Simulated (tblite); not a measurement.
## C₃H₁₁ClP₂Si: saddle-point search

- system: C₃H₁₁ClP₂Si, SMILES CCC[Si](P)(P)Cl
- method: GFN2-xTB saddle search (eigenvector following) and harmonic vibrations, gas phase (tblite 0.8.0)

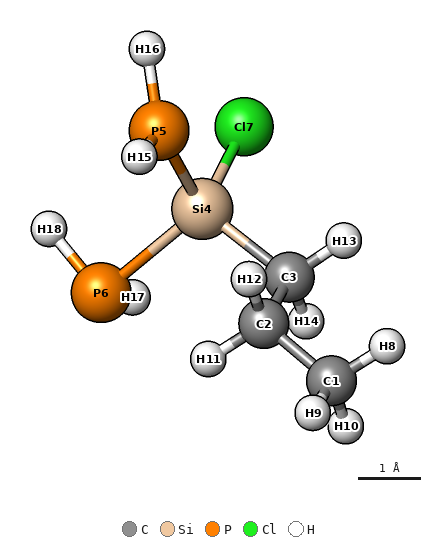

**Figure 1.** The input geometry (ball-and-stick view, seen at a tilt; atoms are numbered from 1 in the order of the input).

Input file
```
{"job": {"xc": "GFN2-xTB", "basis": "xTB", "kind": "saddle"}, "charge": 0, "multiplicity": 1}
C     -2.686807     0.185092    -0.625412
C     -1.165788     0.263872    -0.582949
C     -0.605060    -0.360854     0.688908
Si     1.302320    -0.311154     0.692859
P      1.976847     1.741633     0.311539
P      2.026689    -1.748411    -0.915919
Cl     2.036829    -0.704991     2.548593
H     -3.117467     0.698701     0.231633
H     -3.072822     0.645344    -1.532149
H     -3.013201    -0.852648    -0.601290
H     -0.748150    -0.248876    -1.453846
H     -0.850988     1.310407    -0.632968
H     -1.002594     0.167345     1.556150
H     -0.944779    -1.395636     0.759524
H      1.541016     2.532526    -0.685785
H      2.900574     2.416430     1.020231
H      2.053477    -2.852682    -0.077752
H      3.369904    -1.486099    -0.701365
```

The first line tells a small driver script what to run in tblite; the rest is the geometry in Å.

Run as:
```bash
OMP_NUM_THREADS=1 python <driver script> task.json out
```

Log
```
step      E/eV     max force
  0    -635.02961   0.2277
  1    -635.03047   0.1191
  2    -635.03169   0.1059
  3    -635.03170   0.1648
  4    -635.03314   0.1435
  5    -635.02867   0.4511
  6    -635.03455   0.0815
  7    -635.03545   0.0763
  8    -635.03629   0.0377
  9    -635.03592   0.1955
 10    -635.03668   0.0391
 11    -635.03708   0.0082
 12    -635.03735   0.0447
 13    -635.03723   0.0066
 14    -635.03742   0.0132
 15    -635.03762   0.0123
 16    -635.03788   0.0137
 17    -635.03807   0.0249
 18    -635.03825   0.0151
 19    -635.03821   0.0870
 20    -635.03833   0.0193
 21    -635.03842   0.0036
lowest wavenumbers (cm-1): -773.7 -7.4 46.3 74.7 79.7 103.3
```

Trajectory as extended XYZ (Å, eV, eV/Å), 12 frames, from step=0 to step=21
```
18
Properties=species:S:1:pos:R:3:forces:R:3 step=0 energy=-635.02961
C    -2.6868    0.1851   -0.6254    0.0010   0.0000   0.0040
C    -1.1658    0.2639   -0.5829   -0.0080  -0.0010  -0.0080
C    -0.6051   -0.3609    0.6889   -0.0270  -0.0030  -0.0020
Si    1.3023   -0.3112    0.6929    0.0360  -0.0200  -0.0400
P     1.9768    1.7416    0.3115   -0.1630   0.0840   0.1350
P     2.0267   -1.7484   -0.9159   -0.0010   0.0080  -0.0030
Cl    2.0368   -0.7050    2.5486    0.0190  -0.0010   0.0130
H    -3.1175    0.6987    0.2316   -0.0030   0.0060  -0.0050
H    -3.0728    0.6453   -1.5321    0.0170  -0.0030   0.0070
H    -3.0132   -0.8526   -0.6013   -0.0020   0.0030  -0.0050
H    -0.7482   -0.2489   -1.4538    0.0050  -0.0070   0.0000
H    -0.8510    1.3104   -0.6330    0.0080  -0.0070  -0.0020
H    -1.0026    0.1673    1.5562    0.0020   0.0070   0.0140
H    -0.9448   -1.3956    0.7595    0.0020  -0.0200  -0.0010
H     1.5410    2.5325   -0.6858    0.0660  -0.0230  -0.0480
H     2.9006    2.4164    1.0202    0.0560  -0.0210  -0.0540
H     2.0535   -2.8527   -0.0778   -0.0130   0.0010  -0.0050
H     3.3699   -1.4861   -0.7014    0.0040  -0.0040  -0.0010
18
Properties=species:S:1:pos:R:3:forces:R:3 step=1 energy=-635.03047
C    -2.6817    0.1847   -0.6225   -0.0020  -0.0020   0.0050
C    -1.1598    0.2422   -0.5829   -0.0030   0.0000  -0.0050
C    -0.6023   -0.3674    0.6980   -0.0140   0.0000  -0.0010
Si    1.3060   -0.3018    0.6958    0.0160  -0.0120  -0.0230
P     1.9787    1.7513    0.3113   -0.0530   0.0630   0.0860
P     2.0295   -1.7064   -0.9394    0.0480  -0.0320   0.0440
Cl    2.0592   -0.6959    2.5440    0.0090  -0.0010   0.0050
H    -3.1049    0.7215    0.2243    0.0030  -0.0020  -0.0100
H    -3.0594    0.6343   -1.5381    0.0080  -0.0050   0.0070
H    -3.0243   -0.8474   -0.5797    0.0020   0.0110  -0.0020
H    -0.7502   -0.2914   -1.4455   -0.0010   0.0000   0.0060
H    -0.8304    1.2835   -0.6521    0.0010  -0.0120  -0.0010
H    -1.0025    0.1693    1.5591    0.0010   0.0030   0.0050
H    -0.9373   -1.4031    0.7792    0.0020  -0.0070   0.0010
H     1.5703    2.5342   -0.7042    0.0360  -0.0140  -0.0180
H     2.8552    2.4472    1.0617    0.0000  -0.0270  -0.0490
H     1.9774   -2.8437   -0.1420   -0.0050   0.0500  -0.0380
H     3.3764   -1.5111   -0.6671   -0.0490  -0.0130  -0.0100
18
Properties=species:S:1:pos:R:3:forces:R:3 step=3 energy=-635.03170
C    -2.6694    0.1580   -0.6325   -0.0390   0.0000   0.0040
C    -1.1473    0.1903   -0.5934    0.0340   0.0020   0.0120
C    -0.5979   -0.3404    0.7284   -0.0410   0.0060  -0.0080
Si    1.3116   -0.2805    0.7094    0.0060  -0.0150   0.0060
P     2.0037    1.7729    0.3592   -0.0650  -0.1190  -0.0500
P     1.9968   -1.6232   -0.9917    0.0450  -0.0250   0.0510
Cl    2.0877   -0.7308    2.5358   -0.0030   0.0040  -0.0140
H    -3.0851    0.7599    0.1756    0.0230  -0.0370  -0.0530
H    -3.0348    0.5524   -1.5795    0.0080  -0.0230   0.0490
H    -3.0315   -0.8638   -0.5216    0.0120   0.0580  -0.0050
H    -0.7467   -0.4098   -1.4186   -0.0220   0.0370   0.0570
H    -0.7986    1.2199   -0.7349   -0.0120  -0.0640   0.0110
H    -0.9914    0.2565    1.5548    0.0150  -0.0340  -0.0530
H    -0.9409   -1.3678    0.8783    0.0130   0.0620  -0.0120
H     1.6055    2.5606   -0.6519   -0.0320   0.0390  -0.0650
H     2.8428    2.4792    1.1274    0.0960   0.0750   0.1110
H     1.8515   -2.8018   -0.2697    0.0000   0.0460  -0.0300
H     3.3441   -1.5317   -0.6750   -0.0370  -0.0110  -0.0110
18
Properties=species:S:1:pos:R:3:forces:R:3 step=5 energy=-635.02867
C    -2.6730    0.1311   -0.6253   -0.0420  -0.0040   0.0080
C    -1.1507    0.1683   -0.5987   -0.0010   0.0030  -0.0010
C    -0.5896   -0.3237    0.7303    0.0100   0.0000  -0.0090
Si    1.3212   -0.2583    0.7025   -0.0080  -0.0080  -0.0080
P     2.0278    1.7942    0.3814   -0.0220  -0.0410  -0.0180
P     2.0085   -1.5544   -1.0297    0.2320  -0.2910   0.2550
Cl    2.0903   -0.7329    2.5243    0.0010   0.0010   0.0000
H    -3.0834    0.7649    0.1604    0.0150  -0.0370  -0.0450
H    -3.0463    0.4853   -1.5849    0.0080  -0.0150   0.0480
H    -3.0329   -0.8861   -0.4700    0.0210   0.0670  -0.0090
H    -0.7569   -0.4537   -1.4081    0.0070  -0.0040  -0.0060
H    -0.8039    1.1913   -0.7722   -0.0060  -0.0010  -0.0030
H    -0.9789    0.2921    1.5411   -0.0130   0.0170   0.0180
H    -0.9295   -1.3448    0.9092   -0.0020  -0.0180   0.0080
H     1.7107    2.5691   -0.6706   -0.0100   0.0140  -0.0240
H     2.8119    2.5062    1.2076    0.0270   0.0320   0.0420
H     1.7247   -2.7668   -0.3745    0.0820   0.3010  -0.1650
H     3.3501   -1.5817   -0.6229   -0.3000  -0.0160  -0.0920
18
Properties=species:S:1:pos:R:3:forces:R:3 step=7 energy=-635.03545
C    -2.6711    0.1353   -0.6240   -0.0050  -0.0010   0.0000
C    -1.1487    0.1672   -0.5971    0.0050  -0.0010   0.0040
C    -0.5895   -0.3276    0.7324   -0.0070  -0.0020   0.0000
Si    1.3214   -0.2618    0.7038    0.0000   0.0010  -0.0030
P     2.0215    1.7923    0.3790    0.0120   0.0310   0.0000
P     2.0108   -1.5589   -1.0261    0.0470  -0.0420   0.0430
Cl    2.0901   -0.7290    2.5276    0.0000  -0.0010   0.0010
H    -3.0790    0.7631    0.1654    0.0000  -0.0010  -0.0030
H    -3.0441    0.4976   -1.5792    0.0010  -0.0020   0.0060
H    -3.0336   -0.8801   -0.4766    0.0010   0.0050   0.0010
H    -0.7557   -0.4548   -1.4073    0.0000   0.0020   0.0050
H    -0.7996    1.1898   -0.7692   -0.0020  -0.0050   0.0010
H    -0.9784    0.2896    1.5439    0.0020  -0.0050  -0.0080
H    -0.9313   -1.3490    0.9115    0.0030   0.0100  -0.0020
H     1.7261    2.5533   -0.6927    0.0120  -0.0160   0.0260
H     2.7833    2.5181    1.2206   -0.0240  -0.0170  -0.0280
H     1.7369   -2.7583   -0.3792    0.0090   0.0490  -0.0290
H     3.3410   -1.5868   -0.6326   -0.0530  -0.0050  -0.0140
18
Properties=species:S:1:pos:R:3:forces:R:3 step=9 energy=-635.03592
C    -2.6693    0.1072   -0.6204    0.0130   0.0030  -0.0130
C    -1.1471    0.1408   -0.6011    0.0080   0.0010   0.0100
C    -0.5815   -0.3083    0.7420   -0.0110   0.0010   0.0000
Si    1.3306   -0.2412    0.7057   -0.0030  -0.0020  -0.0020
P     2.0452    1.8110    0.4051    0.0050   0.0410  -0.0260
P     2.0169   -1.4886   -1.0589    0.0930  -0.1370   0.1040
Cl    2.0888   -0.7404    2.5252    0.0000  -0.0010   0.0000
H    -3.0737    0.7590    0.1496   -0.0130   0.0230   0.0260
H    -3.0477    0.4387   -1.5840    0.0010   0.0030  -0.0130
H    -3.0300   -0.9020   -0.4391   -0.0130  -0.0330   0.0080
H    -0.7573   -0.5085   -1.3912    0.0050  -0.0030  -0.0040
H    -0.7993    1.1565   -0.8102    0.0030   0.0030   0.0010
H    -0.9665    0.3368    1.5335    0.0010  -0.0060  -0.0070
H    -0.9232   -1.3225    0.9586    0.0030   0.0110  -0.0030
H     1.8330    2.5478   -0.7041    0.0130  -0.0280   0.0490
H     2.7412    2.5562    1.2855   -0.0190  -0.0130  -0.0240
H     1.6182   -2.7015   -0.4971    0.0420   0.1290  -0.0580
H     3.3216   -1.6410   -0.5990   -0.1300   0.0090  -0.0470
18
Properties=species:S:1:pos:R:3:forces:R:3 step=11 energy=-635.03708
C    -2.6690    0.1177   -0.6179    0.0000   0.0000   0.0000
C    -1.1464    0.1466   -0.5994    0.0000   0.0000   0.0000
C    -0.5819   -0.3187    0.7382    0.0000   0.0000   0.0000
Si    1.3299   -0.2468    0.7057    0.0000   0.0010   0.0000
P     2.0359    1.8070    0.3962    0.0010   0.0060  -0.0030
P     2.0248   -1.5017   -1.0500    0.0050   0.0010   0.0010
Cl    2.0870   -0.7354    2.5285    0.0000   0.0000   0.0000
H    -3.0713    0.7671    0.1566   -0.0010   0.0010   0.0010
H    -3.0461    0.4560   -1.5800    0.0000  -0.0010  -0.0010
H    -3.0335   -0.8922   -0.4419   -0.0010  -0.0020   0.0010
H    -0.7582   -0.4950   -1.3967    0.0000   0.0000   0.0000
H    -0.7961    1.1638   -0.7972    0.0000   0.0010   0.0000
H    -0.9699    0.3149    1.5372    0.0000   0.0000   0.0000
H    -0.9214   -1.3361    0.9407    0.0000   0.0000   0.0010
H     1.8185    2.5384   -0.7131    0.0040  -0.0040   0.0060
H     2.7300    2.5591    1.2705   -0.0040  -0.0020  -0.0040
H     1.6417   -2.7068   -0.4804   -0.0020   0.0010  -0.0020
H     3.3259   -1.6378   -0.5971   -0.0030  -0.0020  -0.0010
18
Properties=species:S:1:pos:R:3:forces:R:3 step=13 energy=-635.03723
C    -2.6683    0.1149   -0.6170    0.0000   0.0000   0.0000
C    -1.1458    0.1472   -0.5981    0.0000   0.0000   0.0000
C    -0.5806   -0.3185    0.7390    0.0000   0.0000   0.0000
Si    1.3314   -0.2448    0.7064    0.0000   0.0000   0.0000
P     2.0375    1.8087    0.3957    0.0010   0.0050  -0.0020
P     2.0280   -1.4949   -1.0517    0.0040  -0.0020   0.0030
Cl    2.0867   -0.7341    2.5297    0.0000   0.0000   0.0000
H    -3.0722    0.7623    0.1585    0.0000   0.0000   0.0000
H    -3.0460    0.4538   -1.5786    0.0000  -0.0010   0.0000
H    -3.0307   -0.8961   -0.4426    0.0000  -0.0010   0.0010
H    -0.7559   -0.4925   -1.3962    0.0000   0.0000   0.0000
H    -0.7977    1.1654   -0.7945    0.0000   0.0000   0.0000
H    -0.9690    0.3141    1.5386    0.0000   0.0010   0.0000
H    -0.9190   -1.3364    0.9409    0.0000   0.0000   0.0010
H     1.8332    2.5323   -0.7211    0.0030  -0.0030   0.0050
H     2.7193    2.5678    1.2735   -0.0030  -0.0020  -0.0030
H     1.6257   -2.6996   -0.4944    0.0000   0.0040  -0.0030
H     3.3235   -1.6496   -0.5882   -0.0050  -0.0010  -0.0010
18
Properties=species:S:1:pos:R:3:forces:R:3 step=15 energy=-635.03762
C    -2.6678    0.1029   -0.6156   -0.0010   0.0000   0.0000
C    -1.1454    0.1412   -0.5973    0.0010   0.0000   0.0010
C    -0.5781   -0.3110    0.7437   -0.0010   0.0000   0.0000
Si    1.3344   -0.2378    0.7088    0.0000   0.0000   0.0000
P     2.0483    1.8136    0.4031    0.0010   0.0080  -0.0050
P     2.0281   -1.4700   -1.0620    0.0040  -0.0050   0.0050
Cl    2.0833   -0.7398    2.5313    0.0000   0.0000   0.0000
H    -3.0740    0.7553    0.1545    0.0000   0.0000  -0.0010
H    -3.0470    0.4324   -1.5800    0.0000  -0.0010   0.0010
H    -3.0264   -0.9080   -0.4326    0.0000   0.0010   0.0000
H    -0.7534   -0.5039   -1.3901    0.0000   0.0000   0.0010
H    -0.8010    1.1589   -0.8026    0.0000  -0.0010   0.0000
H    -0.9655    0.3294    1.5375    0.0000   0.0000  -0.0010
H    -0.9165   -1.3269    0.9564    0.0000   0.0020   0.0000
H     1.8890    2.5190   -0.7328    0.0040  -0.0060   0.0100
H     2.6948    2.5870    1.2952   -0.0040  -0.0020  -0.0040
H     1.5857   -2.6746   -0.5357    0.0010   0.0070  -0.0030
H     3.3115   -1.6677   -0.5817   -0.0060   0.0000  -0.0020
18
Properties=species:S:1:pos:R:3:forces:R:3 step=17 energy=-635.03807
C    -2.6681    0.0856   -0.6138   -0.0030   0.0000   0.0000
C    -1.1458    0.1270   -0.5982    0.0020   0.0000   0.0010
C    -0.5760   -0.2973    0.7510   -0.0030   0.0000   0.0000
Si    1.3375   -0.2283    0.7128    0.0000   0.0000  -0.0010
P     2.0661    1.8194    0.4186    0.0030   0.0160  -0.0120
P     2.0250   -1.4311   -1.0791    0.0050  -0.0100   0.0080
Cl    2.0760   -0.7566    2.5321    0.0000  -0.0010  -0.0010
H    -3.0745    0.7537    0.1429    0.0010  -0.0020  -0.0030
H    -3.0491    0.3938   -1.5846    0.0010  -0.0020   0.0040
H    -3.0248   -0.9218   -0.4087    0.0010   0.0040   0.0000
H    -0.7538   -0.5337   -1.3786   -0.0010   0.0020   0.0030
H    -0.8033    1.1407   -0.8249   -0.0010  -0.0040   0.0010
H    -0.9603    0.3609    1.5319    0.0010  -0.0020  -0.0030
H    -0.9161   -1.3076    0.9868    0.0010   0.0050  -0.0010
H     1.9745    2.5007   -0.7401    0.0040  -0.0110   0.0220
H     2.6616    2.6114    1.3303   -0.0060  -0.0060  -0.0100
H     1.5375   -2.6356   -0.5939    0.0030   0.0100  -0.0040
H     3.2937   -1.6811   -0.5844   -0.0090   0.0010  -0.0040
18
Properties=species:S:1:pos:R:3:forces:R:3 step=19 energy=-635.03821
C    -2.6698    0.0687   -0.6112    0.0020   0.0000   0.0000
C    -1.1476    0.1154   -0.5980   -0.0010   0.0000   0.0000
C    -0.5751   -0.2837    0.7575    0.0020   0.0000   0.0000
Si    1.3395   -0.2200    0.7172   -0.0010   0.0030  -0.0010
P     2.0855    1.8222    0.4320    0.0140   0.0600  -0.0390
P     2.0213   -1.3939   -1.0944    0.0030  -0.0090   0.0080
Cl    2.0644   -0.7763    2.5339    0.0000  -0.0020   0.0000
H    -3.0776    0.7485    0.1338   -0.0010   0.0020   0.0020
H    -3.0528    0.3583   -1.5867   -0.0010   0.0010  -0.0020
H    -3.0230   -0.9359   -0.3880   -0.0010  -0.0030   0.0010
H    -0.7545   -0.5575   -1.3673    0.0010  -0.0010  -0.0020
H    -0.8085    1.1256   -0.8430    0.0000   0.0020  -0.0010
H    -0.9564    0.3900    1.5264    0.0000   0.0010   0.0010
H    -0.9169   -1.2883    1.0140    0.0000  -0.0020   0.0010
H     2.0716    2.4726   -0.7510    0.0060  -0.0360   0.0790
H     2.6230    2.6381    1.3612   -0.0200  -0.0250  -0.0410
H     1.4994   -2.5975   -0.6450    0.0040   0.0090  -0.0040
H     3.2775   -1.6862   -0.5916   -0.0070   0.0010  -0.0030
18
Properties=species:S:1:pos:R:3:forces:R:3 step=21 energy=-635.03842
C    -2.6692    0.0717   -0.6113   -0.0010   0.0000   0.0000
C    -1.1470    0.1168   -0.5978    0.0000   0.0000   0.0000
C    -0.5750   -0.2859    0.7570   -0.0010   0.0000   0.0000
Si    1.3393   -0.2216    0.7172    0.0000   0.0000   0.0000
P     2.0817    1.8217    0.4300   -0.0010  -0.0010   0.0010
P     2.0231   -1.3978   -1.0921    0.0010  -0.0010   0.0010
Cl    2.0659   -0.7760    2.5338    0.0000   0.0000   0.0000
H    -3.0764    0.7507    0.1348    0.0000  -0.0010  -0.0010
H    -3.0517    0.3634   -1.5865    0.0000   0.0000   0.0010
H    -3.0235   -0.9331   -0.3899    0.0000   0.0010   0.0000
H    -0.7544   -0.5549   -1.3686    0.0000   0.0000   0.0010
H    -0.8068    1.1273   -0.8406    0.0000  -0.0010   0.0000
H    -0.9568    0.3858    1.5274    0.0000   0.0000  -0.0010
H    -0.9168   -1.2913    1.0107    0.0000   0.0010   0.0000
H     2.0583    2.4739   -0.7475    0.0020   0.0000  -0.0030
H     2.6250    2.6368    1.3532    0.0000   0.0010   0.0010
H     1.5043   -2.6013   -0.6402    0.0000   0.0020  -0.0010
H     3.2800   -1.6862   -0.5895   -0.0010   0.0000  -0.0010
```

Key numbers

```json
{"quantity": "outcome", "value": "converged"}
{"quantity": "total energy", "value": "−635.0384 eV"}
{"quantity": "point group", "value": "C1"}
{"quantity": "hardware", "value": "1 CPU thread, shared host"}
{"quantity": "wall time", "value": "22 s"}
{"quantity": "peak memory", "value": "0.19 GiB"}
```

Hardware: one thread of AMD EPYC 7R43. The machine was shared with other jobs.
